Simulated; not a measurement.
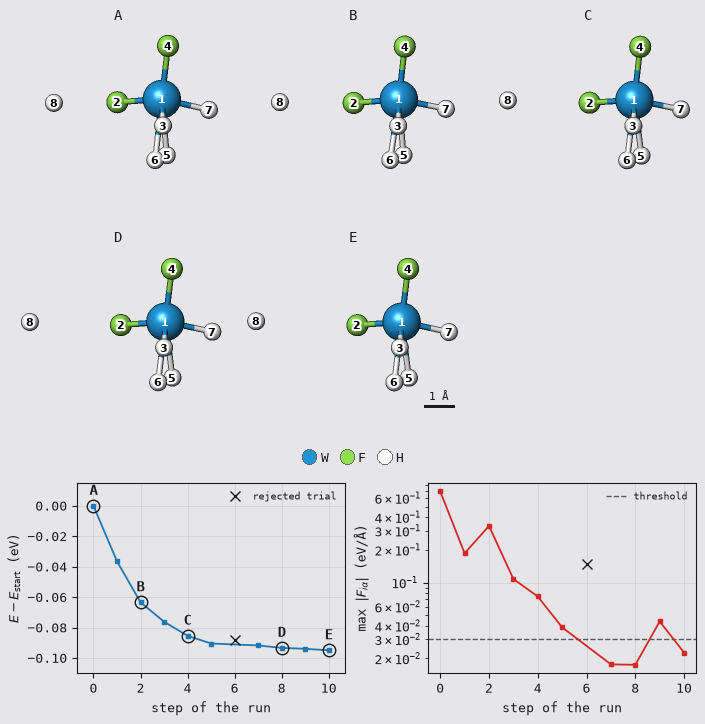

Frames of a relaxation of WH5F2 (multiplicity 2), marked on the history of the run. Style: ball-and-stick. Shown at a tilt.

The run was meant to prepare an end point of a later path (reaction) calculation, from a guessed geometry; whether the relaxed structure still is that end point isn't judged here.

All numbers below come from UKS PBE/def2-mTZVP. Set-up: collinear spin; force threshold 0.03 eV/Å; at most 50 steps.

### Describe the path.

H8 moves most after the best rigid fit: 1.11 Å. By element the largest moves are H 1.11 Å, F 0.18 Å, W 0.16 Å. Near-neighbour distances that change, for instance: W1–F2 1.878 → 1.904 Å, W1–H5 2.062 → 2.045 Å, W1–H6 2.055 → 2.045 Å, W1–F4 1.890 → 1.885 Å. Bond angles that change, for instance: H3–W1–H7 99.3° → 103.0°, F4–W1–H5 168.1° → 166.1°. The energy falls by 0.095 eV in 9 accepted moves (10 points after the start). The largest force component goes from 0.69 to 0.023 eV/Å. The line search rejected the trial step at point 6 of the run, counted from 0. The run took 50 s on 4 threads of Arm Neoverse V1, with other jobs on the host, peak memory 0.2 GiB. From step 0 to 2: H8 moves most (0.31 Å), energy −0.063 eV. From step 2 to 4: H8 moves most (0.25 Å), energy −0.022 eV. From step 4 to 8: H8 moves most (0.27 Å), energy −0.008 eV. From step 8 to 10: H8 moves most (0.30 Å), energy −0.002 eV.
